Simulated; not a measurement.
# Layer-resolved density of states of 2H-VS₂ under honeycomb AlN

The density of states of 2H-VS₂ under honeycomb AlN, projected onto the atoms of each layer (PBE-D3(BJ), 18 × 18 k-points in the plane). Symbols along the top name the layers, the dashed line is the Fermi level. The brightest or darkest 1 % of values share one colour.

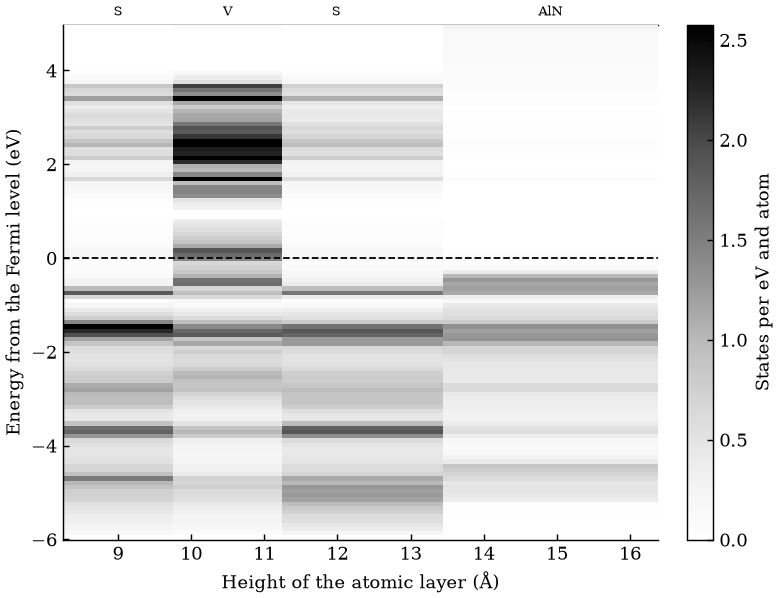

Within 1 eV of the Fermi level the V layer at 10.5 Å has the most states, 0.86 per eV and atom, and the S layers at 9.0 and 12.0 Å the fewest, 0.24. Both sheets share one cell in the plane, so at least one of them is strained.

Unless a measurement is named, the values are calculated.

Run time: 1.8 min on 2 threads of Arm Neoverse N1, shared host (SCF, bands and DOS, PBE-D3(BJ), spin-polarised, AlVS2N, 5 atoms, k-mesh 18×18×1, cutoff 420 eV).
